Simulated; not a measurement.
# Single-point calculation, with input and output: AlGaN2

System: AlGaN2 (4 atoms in the cell).
Method: DFT, PBE, plane waves, PAW.

The structure was built on a prototype by a generator; it need not be a known phase. The geometry comes from this level: r2SCAN.

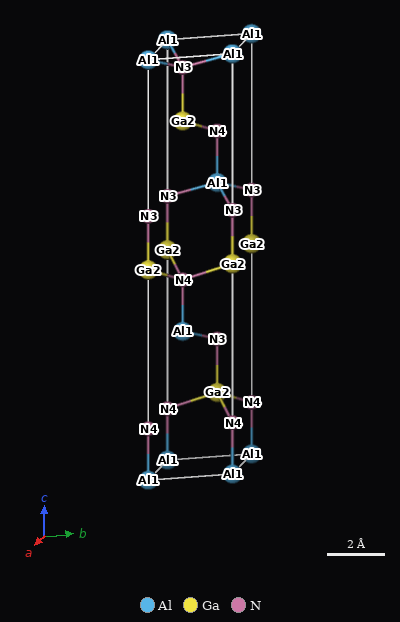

*The structure (ball-and-stick view of the cell 3 times as large as that of the calculation, set on its symmetry axes, seen slightly off an axis; atoms are numbered from 1 in the order of the input).*

**Input**
```yaml
crystal:
  lattice:
    - [1.5677238938, 0.9051258121, 5.1201613511]
    - [-1.5677238938, 0.9051258121, 5.1201613511]
    - [0.0, -1.8102516242, 5.1201613511]
  atoms:
    - { symbol: Al, position: [1.0002576468, 0.0002576468, 0.0002576468] }
    - { symbol: Ga, position: [0.4997971946, 0.4997971946, 0.4997971946] }
    - { symbol: "N", position: [0.37234282, 0.37234282, 0.37234282] }
    - { symbol: "N", position: [0.8776023386, 0.8776023386, 0.8776023386] }
kpoints:
  mp_grid: { grid: [12, 12, 12] }
hamiltonian:
  xc: pbe
scf:
  occupations: { method: fixed }
output:
  optics:
    e_range: [12, 0]
    de: 0.05
    sigma: 0.03
    scissors: 1.5
    scheme: fermi_dirac
    bands: scf
```

Launched with:
```bash
dft run input.yaml --threads 4 --pin off --max-ram 3686MiB --backend cpu --events-out ev --progress --plain --runs-dir out
```

**Log**
```
Error: invalid value for `output.optics.e_range`: [12, 0] eV must be finite with min < max
```

**Outcome**

- outcome: refused by the program
- space group (tolerance 0.01 Å): R3m (160)
- hardware: 4 threads of Intel Xeon (Granite Rapids), 16 GiB of memory available, shared host

Some settings of this run were drawn to be unusual or wrong. The program refused the input: “invalid value for `output.optics.e_range`: [12, 0] eV must be finite with min < max”

Time and hardware: the run behind this (4 atoms in its input) lasted 0.05 s of wall time on 4 threads of Intel Xeon 6975P-C (Granite Rapids). The machine was shared, so the time is rough. The program was a development build.
